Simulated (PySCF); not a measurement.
**NMR shielding calculation of C6H9ClSi**

- system: C6H9ClSi
- method: GIAO PBE0/pcSseg-1 NMR shielding, non-relativistic, gas phase (PySCF 2.14.0)

The geometry comes from this level: GFN2-xTB. Figures and captions count atoms from 1; the log counts them from 0 in places.

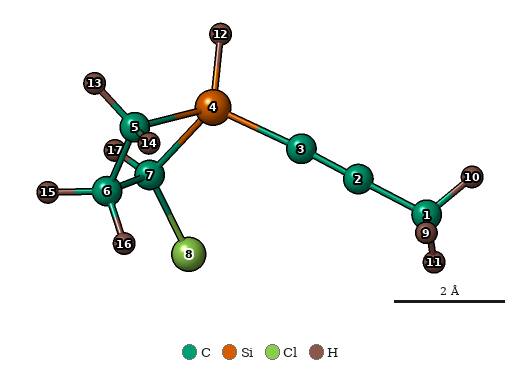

Fig. 1: The structure (ball-and-stick view, seen at a tilt; atoms are numbered from 1 in the order of the input). Bond lengths as drawn: C–C 1.21 to 1.54 Å, C–Cl 1.79 Å, C–H 1.09 Å, C–Si 1.84 to 1.93 Å and H–Si 1.46 Å.

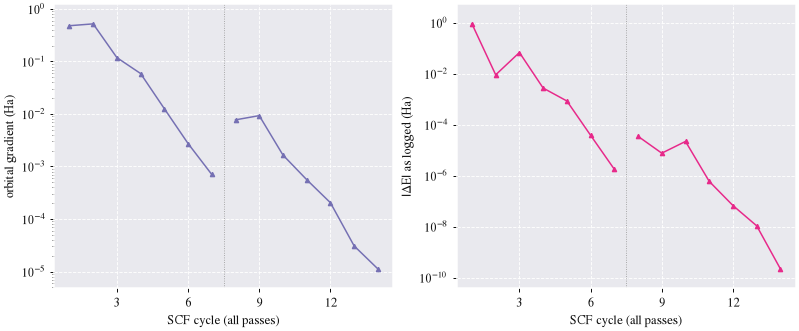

Fig. 2: Convergence of the self-consistent field: orbital gradient and size of the energy change against the SCF cycle. The dotted line marks the change from a coarse to the final integration grid. The first 7 cycles use a coarse grid, the final grid takes over at cycle 8, and the field converges after 14 cycles in all.

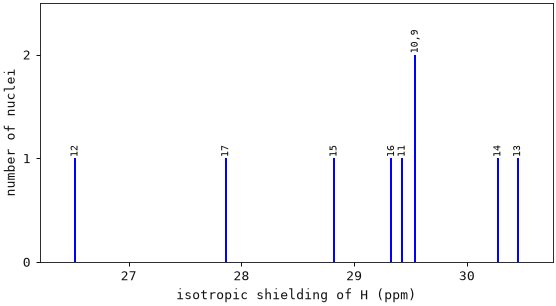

Fig. 3: Isotropic shieldings of the hydrogen nuclei in this fixed geometry, labelled by atom number; shielding grows to the right, so chemical shift grows to the left. The least shielded is H12 (26.5 ppm), the most shielded H13 (30.4 ppm).

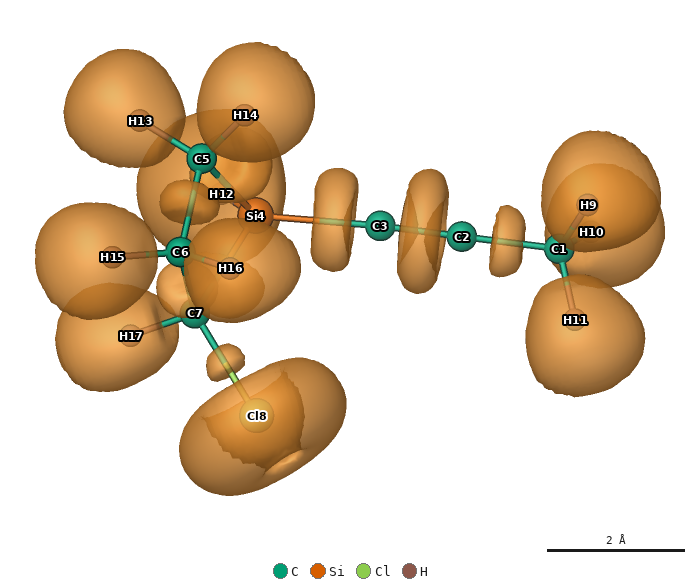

Fig. 4: Isosurface of the electron localisation function at 0.8 (orange), seen at a tilt. Only the valence region is drawn (cores and ρ < 0.01 e/Å³ removed). Values along the shortest contacts: C–C (1.21 Å): the ELF peaks at about 0.85 between the atoms (a double or triple bond).

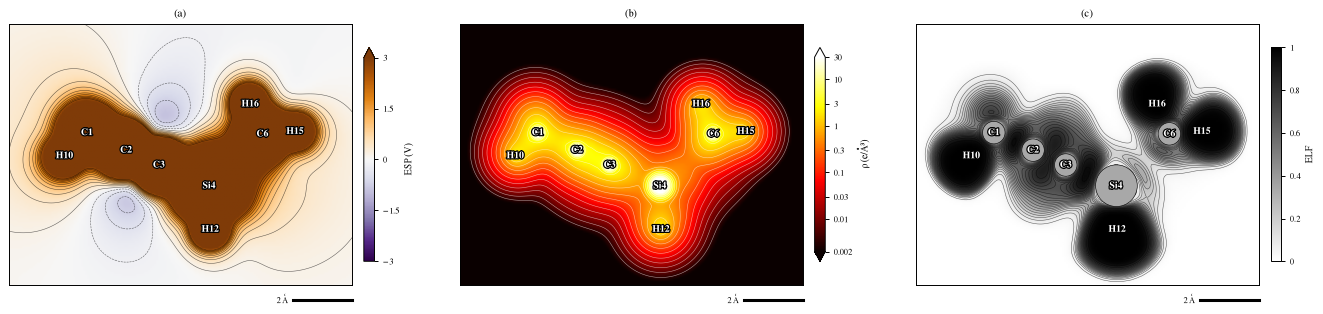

Fig. 5: (a) molecular electrostatic potential; (b) electron density; (c) electron localisation function on the plane of atoms C3, Si4 and H12. Grey discs, where drawn, cover atomic cores. Si–H (1.46 Å): ρ at the midpoint is about 0.81 e/Å³; the ELF climbs to about 1 towards the hydrogen.

The input that produced these results follows, with the program's output.

### The input
```
{"job": {"kind": "nmr", "xc": "PBE0", "basis": "pcSseg-1"}, "charge": 0, "multiplicity": 1}
C      3.559227    -0.909306     0.101195
C      2.245840    -0.391077    -0.193927
C      1.151234     0.049253    -0.445866
Si    -0.555263     0.633538    -0.787977
C     -1.410642     1.532112     0.673135
C     -2.130580     0.237524     1.100462
C     -1.900740    -0.604846    -0.161972
Cl    -1.431359    -2.295091     0.172970
H      3.955787    -0.433298     0.997539
H      4.233150    -0.715311    -0.732803
H      3.500205    -1.984341     0.268317
H     -0.718106     1.150118    -2.146912
H     -2.114647     2.302548     0.363955
H     -0.781114     1.957841     1.450110
H     -3.182558     0.371979     1.351709
H     -1.631938    -0.218760     1.954079
H     -2.795494    -0.670853    -0.780644
```

The first line tells a small driver script what to run in PySCF; the rest is the geometry in Å.

Run as:
```bash
OMP_NUM_THREADS=1 python <driver script> task.json out
```

### The program's output
```
coarse grid: 15344 points
cycle   1  E = -982.9540432365  dE =  9.014e-01  |g| = 4.795e-01  |ddm| = 4.016e+00
cycle   2  E = -982.9450080903  dE =  9.035e-03  |g| = 5.198e-01  |ddm| = 1.177e+00
cycle   3  E = -983.0127608529  dE = -6.775e-02  |g| = 1.184e-01  |ddm| = 6.096e-01
cycle   4  E = -983.0154860986  dE = -2.725e-03  |g| = 5.891e-02  |ddm| = 1.270e-01
cycle   5  E = -983.0163344199  dE = -8.483e-04  |g| = 1.261e-02  |ddm| = 5.372e-02
cycle   6  E = -983.0163725466  dE = -3.813e-05  |g| = 2.739e-03  |ddm| = 1.432e-02
cycle   7  E = -983.0163743164  dE = -1.770e-06  |g| = 7.044e-04  |ddm| = 3.692e-03
final grid: 139272 points
cycle   8  E = -983.0651580078  dE = -3.481e-05  |g| = 7.735e-03  |ddm| = 3.891e-02
cycle   9  E = -983.0651504185  dE =  7.589e-06  |g| = 9.302e-03  |ddm| = 1.603e-02
cycle  10  E = -983.0651723394  dE = -2.192e-05  |g| = 1.651e-03  |ddm| = 9.075e-03
cycle  11  E = -983.0651729310  dE = -5.916e-07  |g| = 5.616e-04  |ddm| = 1.797e-03
cycle  12  E = -983.0651729977  dE = -6.669e-08  |g| = 2.041e-04  |ddm| = 5.194e-04
cycle  13  E = -983.0651730084  dE = -1.068e-08  |g| = 3.072e-05  |ddm| = 2.054e-04
cycle  14  E = -983.0651730086  dE = -2.176e-10  |g| = 1.122e-05  |ddm| = 4.322e-05
converged SCF energy = -983.0651730086

GIAO shielding tensors (ppm)
atom      isotropic    diamagn.    paramagn.     s11        s22        s33       span
  0 C      180.746     251.102     -70.356    172.161    172.393    197.683     25.522
  1 C       66.784     274.878    -208.094    -29.872    -25.179    255.404    285.276
  2 C      105.886     255.239    -149.353     22.677     25.933    269.048    246.371
  3 Si     375.475     880.180    -504.705    349.714    368.616    408.094     58.380
  4 C      175.005     254.132     -79.128    158.920    175.707    190.387     31.467
  5 C      150.417     251.911    -101.493    123.494    146.360    181.398     57.903
  6 C      136.594     254.436    -117.842    102.681    142.882    164.219     61.538
  7 Cl     805.657    1147.861    -342.204    563.546    791.222   1062.201    498.655
  8 H       29.542      28.043       1.499     24.529     27.819     36.277     11.748
  9 H       29.540      25.733       3.806     24.468     27.634     36.517     12.049
 10 H       29.425      28.494       0.931     24.174     28.272     35.829     11.656
 11 H       26.523      28.790      -2.267     22.721     24.888     31.960      9.239
 12 H       30.449      30.550      -0.101     26.313     28.059     36.976     10.663
 13 H       30.274      31.374      -1.100     26.596     27.266     36.960     10.364
 14 H       28.821      30.390      -1.569     24.459     27.334     34.668     10.209
 15 H       29.331      31.647      -2.316     25.981     29.491     32.520      6.540
 16 H       27.859      31.610      -3.751     22.695     28.272     32.611      9.916
```

### Results in brief

```tsv
quantity	value
outcome	converged
total energy	−983.065173 hartree
HOMO	−7.28 eV
LUMO	−0.35 eV
dipole moment	2.12 D
isotropic shielding, C	66.8 to 180.7 ppm
isotropic shielding, Si	375.5 ppm
isotropic shielding, Cl	805.7 ppm
isotropic shielding, H	26.5 to 30.4 ppm
hardware	1 CPU thread, shared host
wall time	45 s
peak memory	0.85 GiB
```

Hardware: one thread of Intel Xeon Platinum 8375C. The machine was shared with other jobs.
